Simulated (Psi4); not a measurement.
# GeH4 (germane) at PBE/def2-TZVP

What is the vertical singlet–triplet gap of GeH4 (germane) at PBE/def2-TZVP? The job is set up through a QCSchema input.

Program for the calculation: Psi4 1.11.

2 further runs of the same task are left out: 2 set aside as unsound or not needed.

## Step 1: The structure to begin with

GeH4: 5 atoms, total charge 0, spin state singlet. SMILES: `[GeH4]`. Geometry: relaxed at PBE0-D4/def2-TZVP.

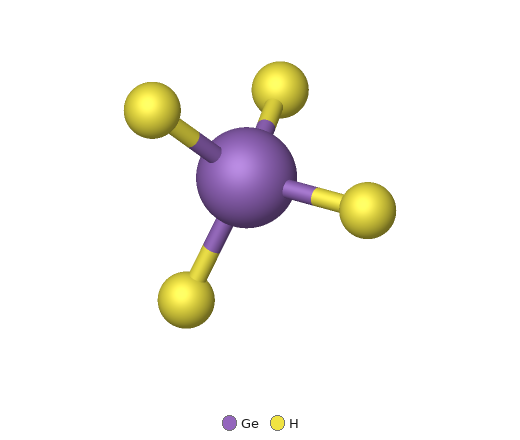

The structure, seen from a chosen angle (germanium purple, hydrogen yellow).

## Step 2: Energy and gradient at PBE/def2-TZVP

The input, input.json:

```json
{
 "schema_name": "qcschema_input",
 "schema_version": 1,
 "molecule": {
  "schema_name": "qcschema_molecule",
  "schema_version": 2,
  "symbols": ["Ge", "H", "H", "H", "H"],
  "geometry": [0.00018897, 0.00018897, 0.0, 2.16959456, -1.42919987, 1.2861476, -2.34099272, -0.05669178, 1.70869036, -0.62209784, -1.26441575, -2.53336684, 0.79330703, 2.7503074, -0.46128215],
  "molecular_charge": 0,
  "molecular_multiplicity": 1,
  "fix_symmetry": "c1",
  "fix_com": true,
  "fix_orientation": true
 },
 "driver": "gradient",
 "model": {
  "method": "pbe",
  "basis": "def2-TZVP"
 },
 "keywords": {
  "reference": "rks",
  "puream": true,
  "e_convergence": 1e-09,
  "d_convergence": 1e-08,
  "scf_type": "pk",
  "dft_radial_points": 99,
  "dft_spherical_points": 590,
  "scf_properties": ["MULLIKEN_CHARGES", "WIBERG_LOWDIN_INDICES", "LOWDIN_CHARGES"]
 }
}
```

Run with:

```console
$ psi4 --qcschema input.json -n 1 --memory 1600MB
```

stdout:

```text
[...]
  Running in c1 symmetry.
[...]
  Nuclear repulsion =   45.420424253290960
[...]
  Multiplicity = 1
[...]
  Nalpha       = 18
  Nbeta        = 18
[...]
    Number of basis functions: 72
[...]
   @RKS iter   1: -2077.13578589642793   -1.08496e+00   4.58441e-02 ADIIS/DIIS
[...]
   @RKS iter  11: -2079.05738788694907   -1.36424e-12   1.40228e-09 DIIS
[...]
    Orbital Energies [Eh]
    ---------------------
    Doubly Occupied:
       1A   -397.051832     2A    -49.161041     3A    -43.773821
       4A    -43.773821     5A    -43.773821     6A     -5.964885
       7A     -4.180014     8A     -4.180014     9A     -4.180013
      10A     -1.087110    11A     -1.087110    12A     -1.087108
      13A     -1.084586    14A     -1.084586    15A     -0.511464
      16A     -0.306810    17A     -0.306786    18A     -0.306775
[...]
  @RKS Final Energy: -2079.05738788694907
   => Energetics <=
    Nuclear Repulsion Energy =             45.4204242532909603
    One-Electron Energy =               -2987.1183586752790688
    Two-Electron Energy =                 942.7732417037669848
    DFT Exchange-Correlation Energy =     -80.1326951687276647
    Empirical Dispersion Energy =           0.0000000000000000
    VV10 Nonlocal Energy =                  0.0000000000000000
    Total Energy =                      -2079.0573878869490727
[...]
 Multipole Moments:
 ------------------------------------------------------------------------------------
     Multipole            Electronic (a.u.)      Nuclear  (a.u.)        Total (a.u.)
 ------------------------------------------------------------------------------------
 L = 1.  Multiply by 2.5417464519 to convert [e a0] to [Debye]
 Dipole X            :         -0.0056940            0.0058581            0.0001640
 Dipole Y            :         -0.0059365            0.0060470            0.0001106
 Dipole Z            :         -0.0002070            0.0001890           -0.0000181
 Magnitude           :                                                    0.0001986
[...]
  Mulliken Charges: (a.u.)
   Center  Symbol    Alpha    Beta     Spin     Total
       1    GE    16.00313 16.00313  0.00000 -0.00627
       2     H     0.49921  0.49921  0.00000  0.00157
       3     H     0.49922  0.49922  0.00000  0.00156
       4     H     0.49922  0.49922  0.00000  0.00156
       5     H     0.49921  0.49921  0.00000  0.00157
   Total alpha = 18.00000, Total beta = 18.00000, Total charge = -0.00000
  Lowdin Charges: (a.u.)
   Center  Symbol    Alpha    Beta     Spin     Total
       1    GE    15.87453 15.87453  0.00000  0.25094
[...]
  -Total Gradient:
     Atom            X                  Y                   Z
    ------   -----------------  -----------------  -----------------
       1        0.000018318156    -0.000010038468     0.000013891339
       2       -0.002369908524     0.001545081715    -0.001397729701
       3        0.002542998507     0.000055312772    -0.001857131865
       4        0.000667691827     0.001359280667     0.002744277248
       5       -0.000858812494    -0.002949522898     0.000496626880
[...]
```

The result, in JSON:

```text
{
 "driver": "gradient",
 "model": {
  "method": "pbe",
  "basis": "def2-TZVP"
 },
 "success": true,
 "return_result": [1.8318156336215888e-05, -1.0038468063528258e-05, 1.3891338958641668e-05, -0.002369908524286951, 0.0015450817151500956, -0.0013977297013856582, 0.00254299850719715, 5.5312771591266643e-05, -0.0018571318647676999, 0.0006676918266082799, 0.0013592806666336416, 0.0027442772484899958, -0.0008588124943621905, -0.002949522898214152, 0.0004966268801466708],
 "properties": {
  "calcinfo_nbasis": 72,
  "calcinfo_nmo": 72,
  "calcinfo_nalpha": 18,
  "calcinfo_nbeta": 18,
  "calcinfo_natom": 5,
  "nuclear_repulsion_energy": 45.42042425329096,
  "return_energy": -2079.057387886949,
  "return_gradient": [1.8318156336215888e-05, -1.0038468063528258e-05, 1.3891338958641668e-05, -0.002369908524286951, 0.0015450817151500956, -0.0013977297013856582, 0.00254299850719715, 5.5312771591266643e-05, -0.0018571318647676999, 0.0006676918266082799, 0.0013592806666336416, 0.0027442772484899958, -0.0008588124943621905, -0.002949522898214152, 0.0004966268801466708],
  "scf_one_electron_energy": -2987.118358675279,
  "scf_two_electron_energy": 942.773241703767,
  "scf_xc_energy": -80.13269516872766,
  "scf_dipole_moment": [0.00016403003837056618, 0.00011058550008974377, -1.8067347051051175e-05],
  "scf_total_energy": -2079.057387886949,
  "scf_total_gradient": [1.8318156336215888e-05, -1.0038468063528258e-05, 1.3891338958641668e-05, -0.002369908524286951, 0.0015450817151500956, -0.0013977297013856582, 0.00254299850719715, 5.5312771591266643e-05, -0.0018571318647676999, 0.0006676918266082799, 0.0013592806666336416, 0.0027442772484899958, -0.0008588124943621905, -0.002949522898214152, 0.0004966268801466708],
  "scf_iterations": 11
 }
}
```

Run time: 12 s. Hardware: 1 thread of Intel Xeon Platinum 8375C at 2.90GHz (Ice Lake), shared host; peak memory 0.84 GiB.

## Step 3: The triplet

The input, job.json:

```json
{
 "schema_name": "qcschema_input",
 "schema_version": 1,
 "molecule": {
  "schema_name": "qcschema_molecule",
  "schema_version": 2,
  "symbols": ["Ge", "H", "H", "H", "H"],
  "geometry": [0.00018897, 0.00018897, 0.0, 2.16959456, -1.42919987, 1.2861476, -2.34099272, -0.05669178, 1.70869036, -0.62209784, -1.26441575, -2.53336684, 0.79330703, 2.7503074, -0.46128215],
  "molecular_charge": 0,
  "molecular_multiplicity": 3,
  "fix_symmetry": "c1"
 },
 "driver": "gradient",
 "model": {
  "method": "pbe",
  "basis": "def2-TZVP"
 },
 "keywords": {
  "reference": "uks",
  "puream": true,
  "e_convergence": 1e-09,
  "d_convergence": 1e-08,
  "scf_type": "pk",
  "dft_radial_points": 99,
  "dft_spherical_points": 590,
  "maxiter": 100
 }
}
```

Run with:

```console
$ psi4 --qcschema job.json -n 1 --memory 1600MB
```

stdout:

```text
[...]
  Running in c1 symmetry.
[...]
  Nuclear repulsion =   45.420424253290960
[...]
  Multiplicity = 3
[...]
  Nalpha       = 19
  Nbeta        = 17
[...]
    Number of basis functions: 72
[...]
   @UKS iter   1: -2076.96956802576824   -9.18741e-01   4.50163e-02 DIIS/ADIIS
[...]
   @UKS iter  24: -2078.76508972657439   -5.00222e-12   7.10893e-09 DIIS
[...]
   @S^2 Observed:                2.001735479E+00
[...]
    Orbital Energies [Eh]
    ---------------------
    Alpha Occupied:
       1A   -397.083905     2A    -49.194082     3A    -43.809560
       4A    -43.805696     5A    -43.805694     6A     -5.998166
       7A     -4.220933     8A     -4.209758     9A     -4.209756
      10A     -1.129024    11A     -1.123121    12A     -1.123119
      13A     -1.114800    14A     -1.114797    15A     -0.569971
      16A     -0.399491    17A     -0.336918    18A     -0.336902
      19A     -0.046178
    Alpha Virtual:
      20A     -0.011815    21A     -0.010402    22A     -0.010380
      23A      0.113942    24A      0.113948    25A      0.122594
[...]
  @UKS Final Energy: -2078.76508972657439
   => Energetics <=
    Nuclear Repulsion Energy =             45.4204242532909603
    One-Electron Energy =               -2985.6526927829459055
    Two-Electron Energy =                 941.5646000762953918
    DFT Exchange-Correlation Energy =     -80.0974212732147208
    Empirical Dispersion Energy =           0.0000000000000000
    VV10 Nonlocal Energy =                  0.0000000000000000
    Total Energy =                      -2078.7650897265743879
[...]
 Multipole Moments:
 ------------------------------------------------------------------------------------
     Multipole            Electronic (a.u.)      Nuclear  (a.u.)        Total (a.u.)
 ------------------------------------------------------------------------------------
 L = 1.  Multiply by 2.5417464519 to convert [e a0] to [Debye]
 Dipole X            :         -0.1925972           -0.0005051           -0.1931023
 Dipole Y            :         -0.0045060           -0.0004041           -0.0049101
 Dipole Z            :          0.1408521            0.0001010            0.1409531
 Magnitude           :                                                    0.2391242
[...]
  -Total Gradient:
     Atom            X                  Y                   Z
    ------   -----------------  -----------------  -----------------
       1       -0.117330240371    -0.002897012710     0.085650744953
       2       -0.007235289796     0.006832862996    -0.008293994527
       3        0.119342388662     0.002933513275    -0.087094638063
       4        0.005970747451     0.006047068529     0.009751745609
       5       -0.000747316683    -0.012916290594    -0.000013876627
[...]
```

The result, in JSON:

```text
{
 "driver": "gradient",
 "model": {
  "method": "pbe",
  "basis": "def2-TZVP"
 },
 "success": true,
 "return_result": [-0.11733024037113651, -0.002897012710253153, 0.08565074495344915, -0.007235289796285349, 0.0068328629964678755, -0.008293994526695742, 0.1193423886619952, 0.0029335132749307925, -0.0870946380629334, 0.005970747451193914, 0.006047068528652409, 0.009751745609402604, -0.0007473166827891009, -0.012916290594258584, -1.3876626596909247e-05],
 "properties": {
  "calcinfo_nbasis": 72,
  "calcinfo_nmo": 72,
  "calcinfo_nalpha": 19,
  "calcinfo_nbeta": 17,
  "calcinfo_natom": 5,
  "nuclear_repulsion_energy": 45.42042425329096,
  "return_energy": -2078.7650897265744,
  "return_gradient": [-0.11733024037113651, -0.002897012710253153, 0.08565074495344915, -0.007235289796285349, 0.0068328629964678755, -0.008293994526695742, 0.1193423886619952, 0.0029335132749307925, -0.0870946380629334, 0.005970747451193914, 0.006047068528652409, 0.009751745609402604, -0.0007473166827891009, -0.012916290594258584, -1.3876626596909247e-05],
  "scf_one_electron_energy": -2985.652692782946,
  "scf_two_electron_energy": 941.5646000762954,
  "scf_xc_energy": -80.09742127321472,
  "scf_dipole_moment": [-0.19310226940879027, -0.004910107891288956, 0.14095314481589022],
  "scf_total_energy": -2078.7650897265744,
  "scf_total_gradient": [-0.11733024037113651, -0.002897012710253153, 0.08565074495344915, -0.007235289796285349, 0.0068328629964678755, -0.008293994526695742, 0.1193423886619952, 0.0029335132749307925, -0.0870946380629334, 0.005970747451193914, 0.006047068528652409, 0.009751745609402604, -0.0007473166827891009, -0.012916290594258584, -1.3876626596909247e-05],
  "scf_iterations": 24
 }
}
```

Wall time 28 s (1 thread of Intel Xeon Platinum 8375C at 2.90GHz (Ice Lake), shared host); peak memory 0.84 GiB.

## Step 4: What came out

At PBE/def2-TZVP:

| quantity | value |
| --- | --- |
| singlet: total energy | -2079.05739 Eh |
| singlet: dipole moment | 0.00 D |
| singlet: HOMO energy | -8.35 eV |
| singlet: LUMO energy | 0.19 eV |
| singlet: HOMO–LUMO gap | 8.53 eV |
| singlet: largest force on an atom | 0.162 eV/Å |
| triplet: total energy | -2078.76509 Eh |
| triplet: dipole moment | 0.61 D |
| triplet: HOMO energy (highest over α and β) | -1.26 eV |
| triplet: ⟨S²⟩ | 2.002 |
| triplet: largest force on an atom | 7.599 eV/Å |
| vertical energy of the triplet above the singlet | 7.954 eV |

**Reading.** At this shape the triplet lies 7.95 eV (183 kcal/mol) above the singlet.
